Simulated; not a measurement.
# Ionisation potential and electron affinity of AlP (honeycomb monolayer), part 2 of 2

How far do hybrids and GW move each band edge of AlP (honeycomb monolayer) on an absolute scale?

Density functionals and G0W0, plane waves, PAW, Coulomb interaction cut off across the vacuum. Known limits of the many-body steps: not at the basis limit; coarse mesh for a sheet.

So far. Step 4 (PBE0, 3×3×1 mesh): The gap stands +1.73 eV against LDA. Step 5 (G0W0@LDA, 101 bands, 6×6×1 mesh): The gap on the mesh goes from 2.27 eV to 3.93 eV, a correction of +1.66 eV, though a band edge has moved to another state.

## 6. G0W0@LDA, 278 bands, 6×6×1 mesh

Level of this step: G0W0 on LDA, plane waves, PAW; PAW set soft_1.

Bands and screening cutoff are moved together, since each hides the error of the other.

input.yaml reads:

```yaml
crystal:
  lattice:
    - [3.8935174208, 0.0, 0.0]
    - [-1.9467587104, 3.3718849965, 0.0]
    - [0.0, 0.0, 23.2]
  atoms:
    - { symbol: Al, position: [0.3333333333, 0.6666666667, 0.4996058918] }
    - { symbol: P, position: [0.6666666667, 0.3333333333, 0.5003941082] }
  periodic: [true, true, false]
kpoints:
  mp_grid: { grid: [6, 6, 1] }
hamiltonian:
  xc: lda
  pseudopotentials: { kind: paw, paw: { folder: soft_1 }, xc_functional: pbe }
scf:
  occupations: { method: fixed }
gw:
  n_empty_bands: 274
  ecut_chi: 54.0
  qp_bands: [v2, c2]
  qp_kpoints: band_edges
  screening: { model: contour_deformation }
```

Command:

```sh
$ dft run input.yaml --threads 4 --pin off --max-ram 17510MiB --backend cpu --events-out ev --progress --plain --runs-dir out
```

Numbers of over 12 decimals in the logs are rounded to 6 here.

Log:

```text
[...]
Crystal: 2 atoms, lattice volume = 304.581 Å³
Basis set: ecut = 420 eV, 6005 PW (Γ)
Bands: 8, of which v1, the nominal top of the filled ones, is band 4 counted from 1 (3 counted from 0)
Symmetry: 6 space group operations
[...]
k-points: 7 of 36 (time reversal used)
[...]
1     6     -1.2171    -3.7425    -3.0320    -7.5697  0.7708    -0.4005    -0.4219  root
[...]
6     3     -9.1427   -15.4258     2.5631   -12.1557  0.6797    -9.8767    -9.8497  root
     6     4     -5.5417   -14.1007     1.3438   -12.0597  0.7249    -6.2531    -6.2389  root
     6     5     -2.9438    -4.8687    -3.2544    -8.9288  0.7463    -2.1179    -2.1380  root
     6     6     -0.2780    -2.9276    -3.3520    -7.0202  0.7551     0.4928     0.4625  root
[key lines of the parts left out:]
SCF converged after 8 iterations
Free energy (F): -1238.761194 eV
Fermi energy:    -5.541726 eV
```

Wall time 52 s (4 threads of Arm Neoverse V2, shared host); peak memory 2.1 GiB; 3.4 min of CPU time.

Numbers from this step:

```
bands summed                                 : 278
plane waves in the screening matrix          : 285
G0W0 gap on the mesh                         : 4.012 eV
k of the valence top                         : 0.3333, 0.3333, 0
k of the conduction bottom                   : 0, -0.5, 0
starting gap on the mesh                     : 2.271 eV
least direct G0W0 gap on the computed points : 4.101 eV
```

Against the run with 6×6×1 mesh, 97 empty bands, screening to 27 eV, PAW set soft_1 files, the gap moves by +0.08 eV.

## 7. G0W0@LDA, 594 bands, 6×6×1 mesh

input.yaml, as its differences from that of step 6:

```diff
@@ -16,5 +16,6 @@
   occupations: { method: fixed }
+  convergence: { dr2_threshold: 1.0e-10 }
 gw:
-  n_empty_bands: 274
-  ecut_chi: 54.0
+  n_empty_bands: 590
+  ecut_chi: 90.0
   qp_bands: [v2, c2]
```

Log:

```text
[...]
Crystal: 2 atoms, lattice volume = 304.581 Å³
Basis set: ecut = 420 eV, 6005 PW (Γ)
Bands: 8, of which v1, the nominal top of the filled ones, is band 4 counted from 1 (3 counted from 0)
Symmetry: 6 space group operations
[...]
k-points: 7 of 36 (time reversal used)
[...]
1     6     -1.2172    -3.7427    -3.1169    -7.5700  0.7697    -0.4905    -0.5068  root
[...]
6     3     -9.1429   -15.4258     2.4112   -12.1558  0.6779   -10.0417   -10.0018  root
     6     4     -5.5419   -14.1008     1.1636   -12.0598  0.7212    -6.4430    -6.4193  root
     6     5     -2.9439    -4.8687    -3.3291    -8.9289  0.7456    -2.1965    -2.2128  root
     6     6     -0.2781    -2.9276    -3.4184    -7.0203  0.7558     0.4212     0.3960  root
[key lines of the parts left out:]
SCF converged after 11 iterations
Free energy (F): -1238.761194 eV
Fermi energy:    -5.541864 eV
```

Run time: 4.1 min. Hardware: 4 threads; peak memory 5.9 GiB.

Numbers from this step:

```
bands summed                                 : 594
plane waves in the screening matrix          : 533
G0W0 gap on the mesh                         : 4.078 eV
k of the valence top                         : 0.3333, 0.3333, 0
k of the conduction bottom                   : 0, -0.5, 0
starting gap on the mesh                     : 2.271 eV
least direct G0W0 gap on the computed points : 4.207 eV
```

Against the run with 6×6×1 mesh, 274 empty bands, screening to 54 eV, PAW set soft_1 files, the gap moves by +0.07 eV.

## 8. G0W0@LDA, 1088 bands, 6×6×1 mesh

input.yaml, as its differences from that of step 7:

```diff
@@ -16,6 +16,5 @@
   occupations: { method: fixed }
-  convergence: { dr2_threshold: 1.0e-10 }
 gw:
-  n_empty_bands: 590
-  ecut_chi: 90.0
+  n_empty_bands: 1084
+  ecut_chi: 135.0
   qp_bands: [v2, c2]
```

Log:

```text
[...]
Crystal: 2 atoms, lattice volume = 304.581 Å³
Basis set: ecut = 420 eV, 6005 PW (Γ)
Bands: 8, of which v1, the nominal top of the filled ones, is band 4 counted from 1 (3 counted from 0)
Symmetry: 6 space group operations
[...]
k-points: 7 of 36 (time reversal used)
[...]
1     6     -1.2171    -3.7425    -3.1633    -7.5697  0.7693    -0.5395    -0.5533  root
[...]
6     3     -9.1427   -15.4258     2.3292   -12.1557  0.6775   -10.1320   -10.0835  root
     6     4     -5.5417   -14.1007     1.0662   -12.0597  0.7202    -6.5466    -6.5165  root
     6     5     -2.9438    -4.8687    -3.3657    -8.9288  0.7454    -2.2348    -2.2493  root
     6     6     -0.2780    -2.9276    -3.4505    -7.0202  0.7568     0.3867     0.3640  root
[key lines of the parts left out:]
SCF converged after 8 iterations
Free energy (F): -1238.761194 eV
Fermi energy:    -5.541726 eV
```

It took 17 min on 4 threads; peak memory 14 GiB.

This step gave:

* bands summed: 1088
* plane waves in the screening matrix: 1111
* G0W0 gap on the mesh: 4.113 eV
* k of the valence top: 0.3333, 0.3333, 0
* k of the conduction bottom: 0, -0.5, 0
* starting gap on the mesh: 2.271 eV
* least direct G0W0 gap on the computed points: 4.267 eV

Against the run with 6×6×1 mesh, 590 empty bands, screening to 90 eV, PAW set soft_1 files, the gap moves by +0.04 eV.

## 9. Edges on one scale

Energies in eV below the vacuum level of the top face. Times are wall times on 4 threads of Arm Neoverse V2, shared host, good to a factor of about two.

| level | mesh | ionisation potential | electron affinity | difference | time |
| --- | --- | --- | --- | --- | --- |
| LDA | 6×6×1 | 5.57 | 3.29 | 2.27 | 1.8 s |
| HSE06 | 3×3×1 | 5.82 | 2.54 | 3.28 | 5.1 s |
| PBE0 | 3×3×1 | 6.19 | 2.19 | 4.01 | 5.1 s |
| G0W0@LDA, 101 bands | 6×6×1 | 5.99 | 2.06 | 3.93 | 11 s |
| G0W0@LDA, 278 bands | 6×6×1 | 6.26 | 2.25 | 4.01 | 52 s |
| G0W0@LDA, 594 bands | 6×6×1 | 6.44 | 2.37 | 4.08 | 4.1 min |
| G0W0@LDA, 1088 bands | 6×6×1 | 6.54 | 2.43 | 4.11 | 17 min |

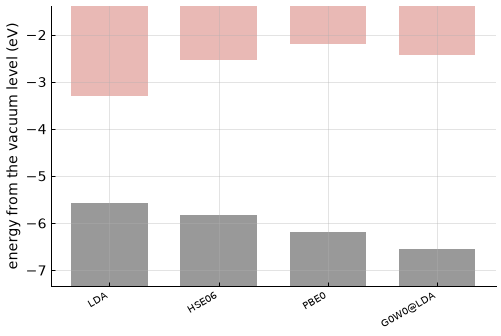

Valence (lower) and conduction (upper) bands against the vacuum level.

## 10. What came out

```yaml
lda: IP 5.57 eV, EA 3.29 eV
hse06: IP 5.82 eV, EA 2.54 eV
pbe0: IP 6.19 eV, EA 2.19 eV
g0w0_lda_1088_bands_short_of_the_band_limit: IP 6.54 eV, EA 2.43 eV
estimated_g0w0_limit: IP 6.66 eV, EA 2.50 eV
known_limits: not at the basis limit; coarse mesh for a sheet
```

**Reading.** From 101 to 1088 bands the ionisation potential grows by +0.55 eV while the gap changes by +0.18 eV. A line in one over the bands estimates limits of 6.66 eV and 2.50 eV; the pair below gives 6.60 eV for the first, so the estimate is still climbing and is likely low. Against LDA, G0W0 at that limit moves the valence edge by −1.09 eV and the conduction edge by +0.79 eV. Absolute G0W0 levels, the valence edge above all, usually converge more slowly with bands than the gap, and all values hold for this one mesh. The mesh in the plane is coarse for a sheet; gap and any exciton binding can still move on denser ones.

[Paths, hosts, dates, memory and timing lines, banners, echoed tables and standing remarks are left out of the program output.]

[Logs are printed without paths, hosts, clocks, repeated set-up lines and the standing remarks that a program may print on its own settings, such as how far it seeks lower states.]

[Runs of the session that timed out or met a known fault of the program may be left out.]

[Cells called generated may have been cut or substituted from an entry of the Crystallography Open Database or the Materials Project.]

[Hosts, paths, dates, database ids (printed as entryN), source tags and the programs' standing remarks are cut or masked in the printed files.]
